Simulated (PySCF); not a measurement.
**Run report: SiH2F (charge −1), NMR shielding calculation**

The run: NMR shielding calculation of SiH2F, charge −1. Method and program: GIAO CAM-B3LYP/pcSseg-3 NMR shielding, non-relativistic, gas phase (PySCF 2.14.0).

Some settings of this run were made unusual or wrong on purpose. The geometry comes from this level: GFN2-xTB, altered. Figures and captions count atoms from 1; the log counts them from 0 in places.

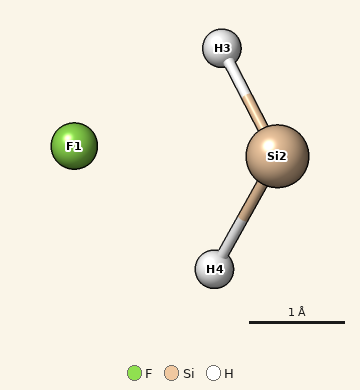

Figure 1. The structure (ball-and-stick view, seen at a tilt; atoms are numbered from 1 in the order of the input). Sticks are drawn by distance; a stretched bond gets none, so the picture shows separate pieces. Bond lengths as drawn: H–Si 1.56 Å.

## Input
```
{"job": {"kind": "nmr", "xc": "CAM-B3LYP", "basis": "pcSseg-3", "pop": false, "scf": {"max_cycle": 83}}, "charge": -1, "multiplicity": 1}
F      1.422592    -0.267633    -0.186168
Si    -0.542751     0.103795     0.818381
H     -0.879277    -1.017965    -0.212076
H     -0.443871     1.272291    -0.211173
```

The first line tells a small driver script what to run in PySCF; the rest is the geometry in Å.

Hardware: 1 CPU thread, shared host.

Command:
```bash
OMP_NUM_THREADS=1 python <driver script> task.json out
```

## What the program printed
```
final grid: 34280 points
cycle   1  E = -390.4658277644  dE = -3.976e-01  |g| = 7.958e-01  |ddm| = 1.023e+00
cycle   2  E = -390.0268670535  dE =  4.390e-01  |g| = 1.832e+00  |ddm| = 1.117e+00
cycle   3  E = -390.5917634930  dE = -5.649e-01  |g| = 4.522e-02  |ddm| = 7.652e-01
cycle   4  E = -390.5923245655  dE = -5.611e-04  |g| = 2.436e-02  |ddm| = 7.631e-02
cycle   5  E = -390.5924560330  dE = -1.315e-04  |g| = 6.802e-03  |ddm| = 2.634e-02
cycle   6  E = -390.5924679066  dE = -1.187e-05  |g| = 1.013e-03  |ddm| = 1.044e-02
cycle   7  E = -390.5924688667  dE = -9.601e-07  |g| = 4.392e-04  |ddm| = 4.457e-03
cycle   8  E = -390.5924690363  dE = -1.696e-07  |g| = 9.596e-05  |ddm| = 1.908e-03
cycle   9  E = -390.5924690532  dE = -1.688e-08  |g| = 3.984e-05  |ddm| = 5.571e-04
cycle  10  E = -390.5924690550  dE = -1.849e-09  |g| = 1.189e-05  |ddm| = 1.533e-04
cycle  11  E = -390.5924690553  dE = -2.187e-10  |g| = 3.258e-06  |ddm| = 8.022e-05
converged SCF energy = -390.5924690553

GIAO shielding tensors (ppm)
atom      isotropic    diamagn.    paramagn.     s11        s22        s33       span
  0 F      509.296     477.515      31.781    408.237    480.040    639.610    231.373
  1 Si      90.443     875.115    -784.671   -446.119    230.563    486.886    933.006
  2 H       23.294      29.058      -5.764     17.019     24.201     28.663     11.644
  3 H       23.291      29.049      -5.759     17.018     24.188     28.665     11.647
```

## Outcome

```csv
quantity,value
outcome,converged
total energy,−390.592469 hartree
HOMO,−2.24 eV
LUMO,4.27 eV
"isotropic shielding, F",509.3 ppm
"isotropic shielding, Si",90.4 ppm
"isotropic shielding, H",23.3 ppm
wall time,7.6 s
peak memory,0.71 GiB
```

Some settings of this run were drawn to be unusual or wrong. It converged; results that depend on the unusual settings are not reference values.

Hardware used: one thread of Arm Neoverse V2. The machine was shared with other jobs.
